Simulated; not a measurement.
# Simulated STM of Rh(100)-c(2x2)-S, hollow site, part 2 of 4

Wanted: filled- and empty-state images of Rh(100)-c(2x2)-S, hollow site.

Plane-wave DFT, PBEsol, built-in PAW (the session's first sound run).

So far, work function, upper face (eV): step 2 (relaxation) 5.03.

### Step 3. Band densities for the images

This step: plane-wave DFT, PBEsol, built-in PAW; Tersoff-Hamann images.

In the Tersoff-Hamann model the current follows the density of the states between the Fermi level and the bias, at the tip's place. That density is a faint tail, so the mesh is dense, empty bands are added and converged tightly, and narrow windows give the spectrum.

The input, input.yaml:

```yaml
crystal:
  lattice:
    - [3.8, 0.0, 0.0]
    - [0.0, 3.8, 0.0]
    - [0.0, 0.0, 24.3537641912]
  atoms:
    - { symbol: Rh, position: [0.0, 0.5, 0.3490220211] }
    - { symbol: Rh, position: [0.5, 0.0, 0.3490220211] }
    - { symbol: Rh, position: [0.0, 0.0, 0.4270387082] }
    - { symbol: Rh, position: [0.5, 0.5, 0.4270387082] }
    - { symbol: Rh, position: [0.0, 0.5, 0.5036475758] }
    - { symbol: Rh, position: [0.5, 0.0, 0.5022511224] }
    - { symbol: Rh, position: [0.0, 0.0, 0.5827166463] }
    - { symbol: Rh, position: [0.5, 0.5, 0.5827166463] }
    - { symbol: S, position: [0.5, 0.0, 0.6358110101] }
kpoints:
  mp_grid: { grid: [16, 16, 1] }
hamiltonian:
  xc: pbesol
scf:
  occupations: { method: fermi_dirac, width: 0.05 }
  convergence: { dr2_threshold: 1.0e-09 }
  n_extra_bands: 20
efield:
  axis: 3
  dipole_correction: true
  ramp_position: 0.97
  ramp_width: 0.06
output:
  band_densities:
    - { e_range: [-0.2, 0] }
    - { e_range: [-0.7, 0] }
    - { e_range: [-1.5, 0] }
    - { e_range: [0, 0.2] }
    - { e_range: [0, 0.7] }
    - { e_range: [0, 1.5] }
    - { e_range: [-2.0, -1.8] }
    - { e_range: [-1.8, -1.6] }
    - { e_range: [-1.6, -1.4] }
    - { e_range: [-1.4, -1.2] }
    - { e_range: [-1.2, -1.0] }
    - { e_range: [-1.0, -0.8] }
    - { e_range: [-0.8, -0.6] }
    - { e_range: [-0.6, -0.4] }
    - { e_range: [-0.4, -0.2] }
    - { e_range: [0.2, 0.4] }
    - { e_range: [0.4, 0.6] }
    - { e_range: [0.6, 0.8] }
    - { e_range: [0.8, 1.0] }
    - { e_range: [1.0, 1.2] }
    - { e_range: [1.2, 1.4] }
    - { e_range: [1.4, 1.6] }
    - { e_range: [1.6, 1.8] }
    - { e_range: [1.8, 2.0] }
  band_residual_tolerance: 0.0001
  dos: { projected: true, e_range: [-5, 4] }
  write_potential: true
  write_density: true
  volumetric_format: npy
```

The run is started by

```sh
$ dft run input.yaml --threads 4 --pin off --max-ram 6144MiB --backend cpu --events-out ev --progress --plain --runs-dir out
```

Numbers of over 12 decimals in the logs are rounded to 6 here.

The program printed:

```text
[...]
Crystal: 9 atoms, lattice volume = 351.668 Å³
Basis set: ecut = 420 eV, 6873 PW (Γ)
Bands: 91, of which v1, the nominal top of the filled ones, is band 71 counted from 1 (70 counted from 0)
Symmetry: 8 space group operations
[...]
k-points: 45 of 256
[...]
SCF iter   1: F=—  HF=-51592.993105 eV  |F-HF|=—  |Δ(HF+E_count)|=         —  Δρ=1.10e-2  dr2=2.55e0  ethr=1.77e-3  p=0.042 e·Å  D=2.15e-2 V/Å  ΔV_dip=-0.52 eV  dr2_dipole=7.94e-1  V_vac-E_F(+/−)=4.35/4.87 eV  ⟨swp⟩=7.7  Hψ=18732  notcnv=0  defer=152
[...]
SCF iter  11: F=-51592.885545 eV  HF=-51592.885545 eV  |F-HF|=2.86e-9  |Δ(HF+E_count)|=   6.77e-9  Δρ=3.18e-7  dr2=6.00e-10  ethr=1.00e-12  p=0.006 e·Å  D=3.25e-3 V/Å  ΔV_dip=-0.08 eV  dr2_dipole=8.89e-11  V_vac-E_F(+/−)=5.00/5.08 eV  ⟨swp⟩=17.7  Hψ=20499  notcnv=0
SCF 1 converged in 11 iterations: F = -51592.885545 eV  dr2 = 6.00e-10
[...]
SCF converged after 11 iterations
Free energy (F): -51592.885545 eV
[...]
Internal energy: -51592.793298 eV  (E = F + TS)
E sigma→0 (E₀):  -51592.839421 eV
Entropy (-TS):   -0.092246 eV (-10.250 meV/atom)
Fermi energy:    4.148792 eV
Dipole field:    D = 0.003260 V/Å  (p = 0.006335 e·Å, saw-weighted, corrected)
Work function:   Φ+ = 4.9977 eV   Φ− = 5.0771 eV
[...]
--- Band table (eV; the first three rows and the last of 45) ---
  k-point 0: bands = [... 67 lower, 4.2248, 4.2669, 4.7048, 4.7048, 4.7410, 4.7530, 5.0635, 5.0676, ... 16 higher]
  k-point 1: bands = [... 67 lower, 4.2076, 4.2392, 4.5554, 4.6873, 4.7129, 4.8131, 4.8857, 4.9979, ... 16 higher]
  k-point 2: bands = [... 67 lower, 4.1000, 4.2229, 4.3645, 4.4633, 4.6204, 4.7200, 4.8099, 4.8434, ... 16 higher]
  k-point 44: bands = [... 67 lower, 3.6162, 3.6257, 4.3335, 4.3335, 4.3979, 4.4339, 4.6191, 4.6191, ... 16 higher]
--- Band densities, each state counted as filled ---
  window                                       electrons  max residual (eV)  cut levels
  e_range: [-0.2, 0]                            1.687500             3.0e-6           0
  e_range: [-0.7, 0]                            8.085938             3.1e-6           0
  e_range: [-1.5, 0]                           18.320312             3.1e-6           0
  e_range: [0, 0.2]                             3.023438             9.9e-6           0
  e_range: [0, 0.7]                             9.531250             4.5e-5           0
  e_range: [0, 1.5]                            13.625000             4.5e-5           0
  e_range: [-2, -1.8]                           2.656250             2.6e-6           0
  e_range: [-1.8, -1.6]                         3.179688             2.8e-6           0
  e_range: [-1.6, -1.4]                         2.984375             2.5e-6           0
  e_range: [-1.4, -1.2]                         2.085938             2.7e-6           0
  e_range: [-1.2, -1]                           2.046875             2.8e-6           0
  e_range: [-1, -0.8]                           2.960938             3.0e-6           0
  e_range: [-0.8, -0.6]                         2.390625             3.1e-6           0
  e_range: [-0.6, -0.4]                         2.757812             3.0e-6           0
  e_range: [-0.4, -0.2]                         2.687500             3.0e-6           0
  e_range: [0.2, 0.4]                           2.468750             1.7e-5           0
  e_range: [0.4, 0.6]                           3.000000             4.5e-5           0
  e_range: [0.6, 0.8]                           1.554688             3.7e-5           0
  e_range: [0.8, 1]                             1.429688             4.5e-5           0
  e_range: [1, 1.2]                             1.156250             3.6e-5           0
  e_range: [1.2, 1.4]                           0.640625             3.3e-5           0
  e_range: [1.4, 1.6]                           0.734375             2.2e-5           0
  e_range: [1.6, 1.8]                           0.781250             3.7e-5           0
  e_range: [1.8, 2]                             0.671875             3.3e-5           0
```

The job ended after 65 s (4 threads of Arm Neoverse V2, shared host; peak memory 1.8 GiB; 4.2 min of CPU time).

This step gave:

| Quantity | Value |
| --- | --- |
| energy at zero smearing | -51592.8394 eV |
| work function, upper face | 4.998 eV |
| work function, lower face | 5.077 eV |
| dipole along the normal | 0.006335 e·Å |
| decay constant at -0.2 V | 1.181 Å⁻¹ |
| decay constant at -0.7 V | 1.252 Å⁻¹ |
| decay constant at -1.5 V | 1.290 Å⁻¹ |
| decay constant at +0.2 V | 1.224 Å⁻¹ |
| decay constant at +0.7 V | 1.161 Å⁻¹ |
| decay constant at +1.5 V | 1.114 Å⁻¹ |
| step between the vacuum levels | -0.07939 eV |

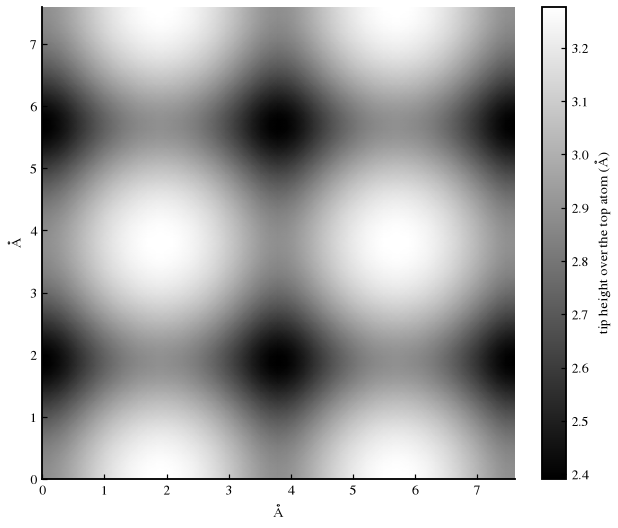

Tip height over the top atom over a1 and a2. Constant current at the density 4.148e-05 e/Å^3, sample bias +0.7 V. The cell is repeated, with its origin at the lower left corner.

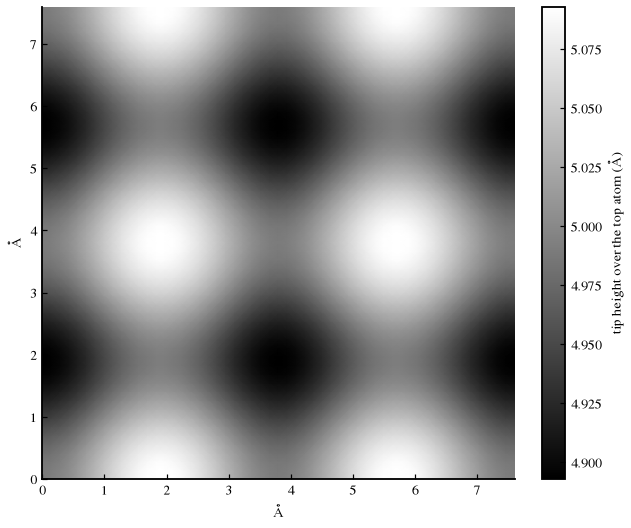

Tip height over the top atom over a1 and a2. Constant current at the density 4.002e-07 e/Å^3, sample bias +0.7 V. The cell is repeated, with its origin at the lower left corner.

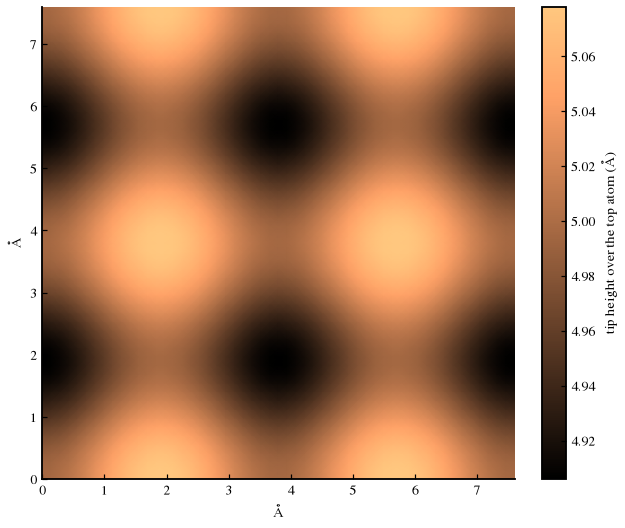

Tip height over the top atom over a1 and a2. Constant current at the density 4.267e-08 e/Å^3, sample bias -0.2 V. The cell is repeated, with its origin at the lower left corner.

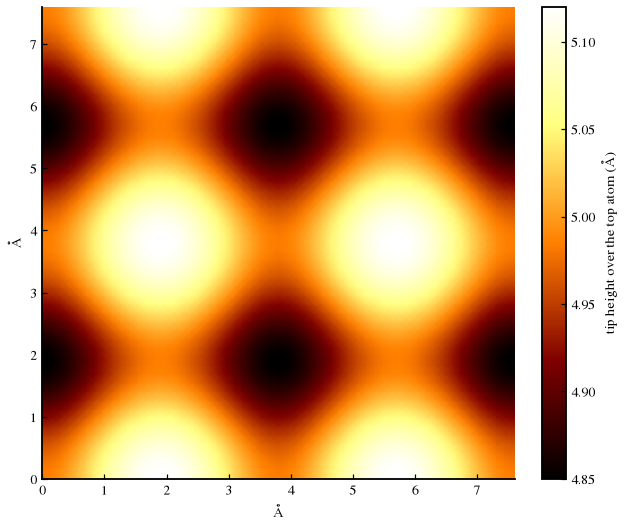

Tip height over the top atom over a1 and a2. Constant current at the density 3.460e-07 e/Å^3, sample bias -1.5 V. The cell is repeated, with its origin at the lower left corner.

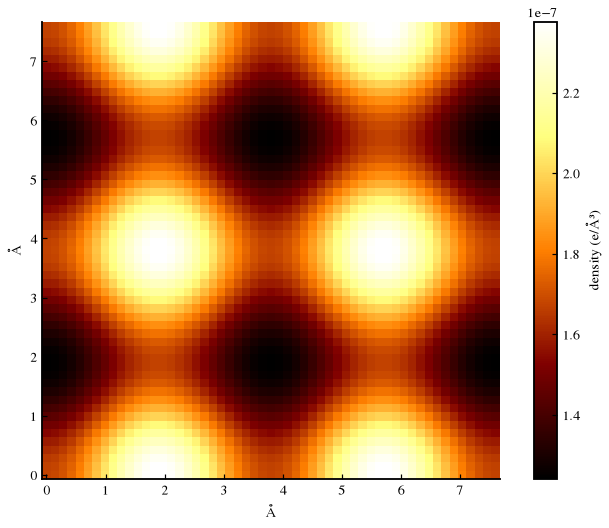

Density over a1 and a2. Constant height 5 Å over the top atom, sample bias -0.7 V. The cell is repeated, with its origin at the lower left corner.

Local density of states 4 A over the top atom against energy, zero at the Fermi level; values in e/(Å³ eV):

```tsv
energy (eV)	mean over the cell	over S (atom 9)	over Rh (atom 7)
-1.90	4.5e-7	8.8e-7	3.7e-7
-1.70	9.8e-7	2.2e-6	7.9e-7
-1.50	1.3e-6	2.5e-6	1.1e-6
-1.30	1.3e-6	2.2e-6	1.1e-6
-1.10	2.3e-6	4.3e-6	1.9e-6
-0.90	5.3e-6	9.4e-6	4.7e-6
-0.70	2.8e-6	4.8e-6	2.5e-6
-0.50	2.6e-6	4.6e-6	2.4e-6
-0.30	4.9e-6	9.0e-6	4.2e-6
-0.10	2.3e-6	3.3e-6	2.2e-6
0.10	6.4e-6	1.1e-5	5.7e-6
0.30	3.2e-6	5.3e-6	2.9e-6
0.50	3.5e-6	5.0e-6	3.4e-6
0.70	9.9e-6	1.3e-5	9.6e-6
0.90	1.0e-5	1.5e-5	9.8e-6
1.10	1.1e-5	1.4e-5	1.1e-5
1.30	1.3e-5	1.6e-5	1.3e-5
1.50	2.3e-5	2.8e-5	2.2e-5
1.70	1.2e-5	1.6e-5	1.1e-5
1.90	2.3e-5	2.8e-5	2.3e-5
```

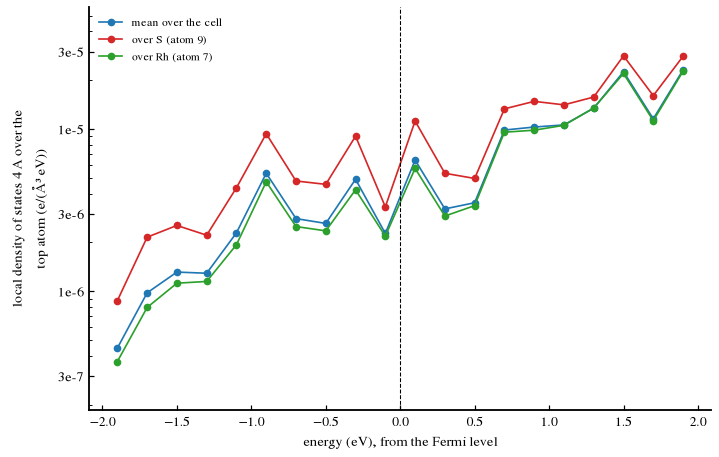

Local density of states 4 A over the top atom, plotted against energy.

States from -1.5 to 0 eV. Table of planar mean of the window's density by height over the top atom:

```tsv
height over the top atom (Å)	planar mean of the window's density (e/Å³)
1.50	0.00332
1.75	0.00169
2.00	8.6e-4
2.25	4.4e-4
2.50	2.2e-4
2.75	1.2e-4
3.00	6.0e-5
3.25	3.1e-5
3.50	1.6e-5
3.75	8.6e-6
4.00	4.5e-6
4.25	2.4e-6
4.50	1.2e-6
4.75	6.5e-7
5.00	3.5e-7
5.25	1.8e-7
5.50	9.7e-8
5.75	5.2e-8
6.00	2.7e-8
6.25	1.5e-8
6.50	7.8e-9
6.75	4.1e-9
7.00	2.2e-9
```

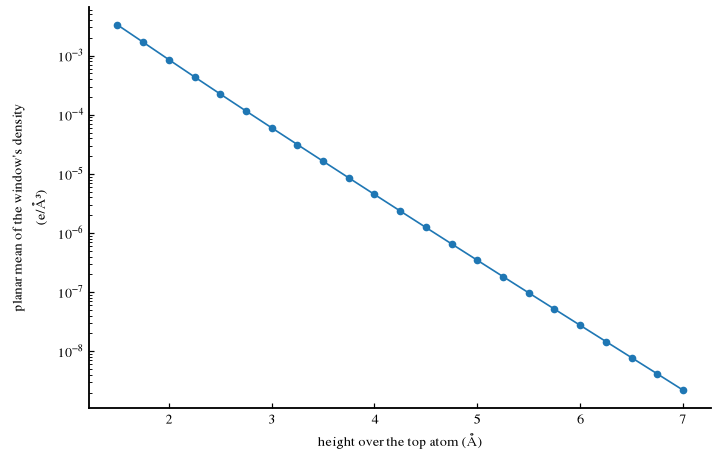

Planar mean of the window's density against height over the top atom.

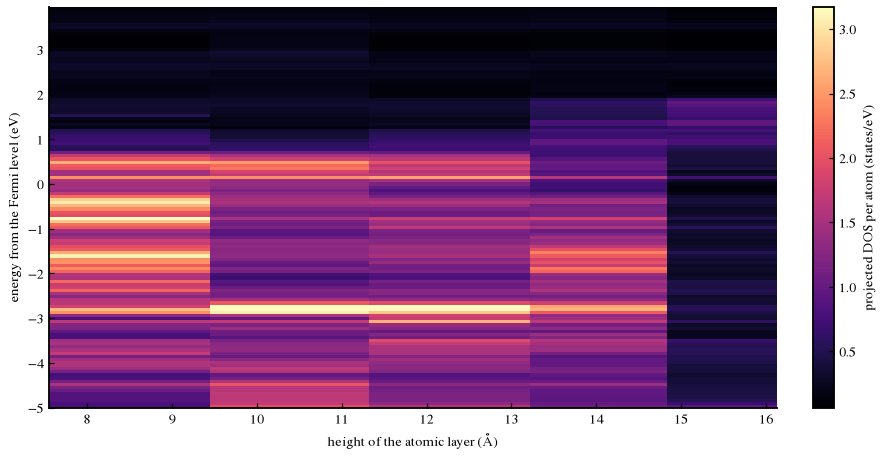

Projected DOS per atom over height of the atomic layer and energy from the Fermi level. Layers: Rh2 Rh2 Rh2 Rh2 S from below.

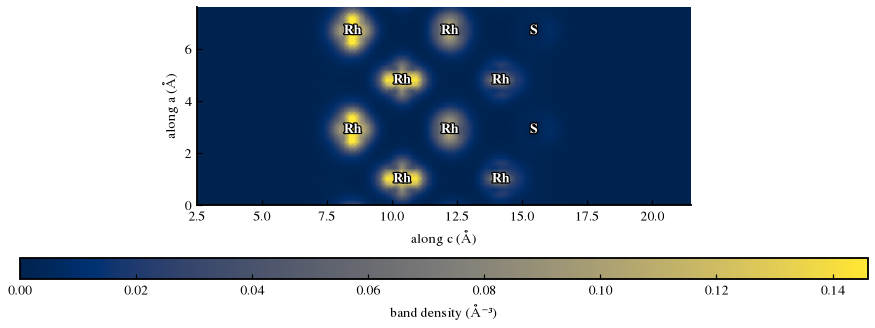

Band density in the ca plane at fractional y = 0.000, with atoms of Rh and S within 0.2 Å of it. The map starts off the cell's origin, so that atoms lie inside it. The far vacuum is left out of the map.

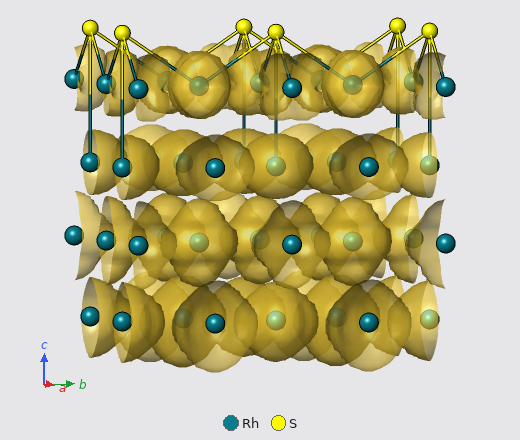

Surface of band density = 0.019 Å⁻³, which holds about 70 % of the integral of its size. 2×2×1 cells are drawn.

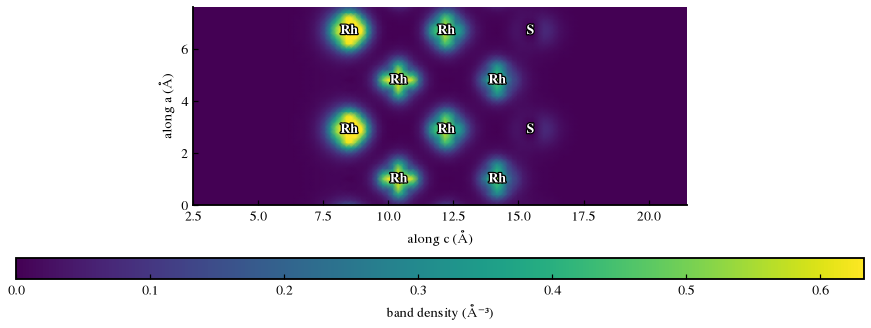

Band density in the ca plane at fractional y = 0.000, with atoms of Rh and S within 0.2 Å of it. The map starts off the cell's origin, so that atoms lie inside it. The far vacuum is left out of the map.

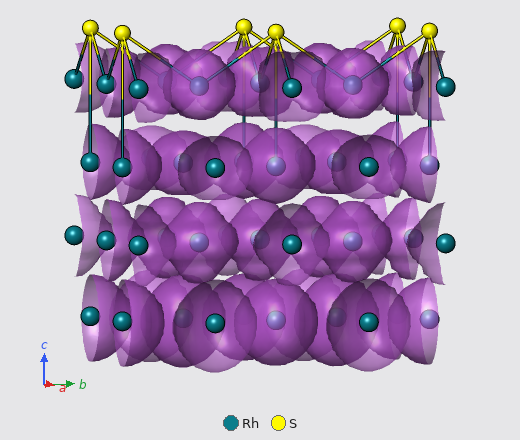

Surface of band density = 0.084 Å⁻³, which holds about 70 % of the integral of its size. 2×2×1 cells are drawn.

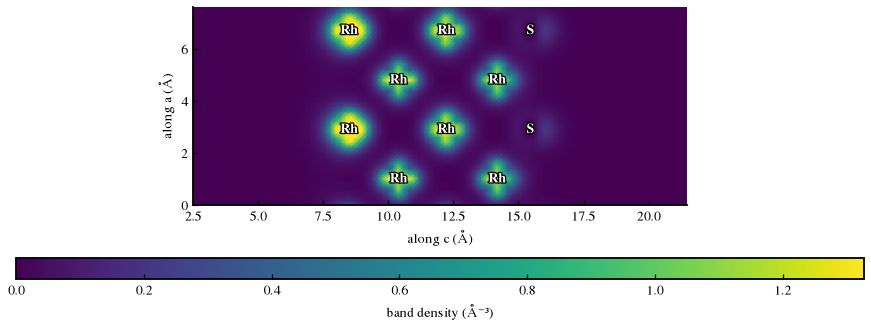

Band density in the ca plane at fractional y = 0.000, with atoms of Rh and S within 0.2 Å of it. The map starts off the cell's origin, so that atoms lie inside it. The far vacuum is left out of the map.

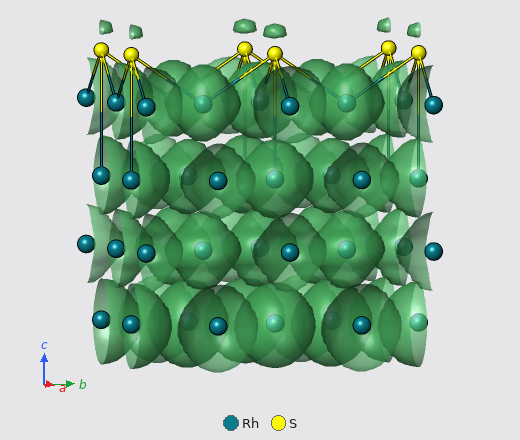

Surface of band density = 0.16 Å⁻³, which holds about 70 % of the integral of its size. 2×2×1 cells are drawn.

By hand: a state at energy E under a flat barrier decays with κ = 0.512 √(barrier in eV) Å⁻¹. For the window at +0.2 V the mean barrier is 5.00 − (+0.10) = 4.90 eV, so κ = 1.13 Å⁻¹ for states at the zone centre; the fit gives 1.22 Å⁻¹. It is larger, as for states with momentum along the surface, which decay faster.

Over the biases and setpoints the corrugation runs from 0.17 to 1.4 Å.

(Part 2 of 4 ends here.)

[Logs are printed without paths, hosts, clocks, repeated set-up lines and the standing remarks that a program may print on its own settings, such as how far it seeks lower states.]

[Hosts, paths, dates, database ids (printed as entryN), source tags and the programs' standing remarks are cut or masked in the printed files.]
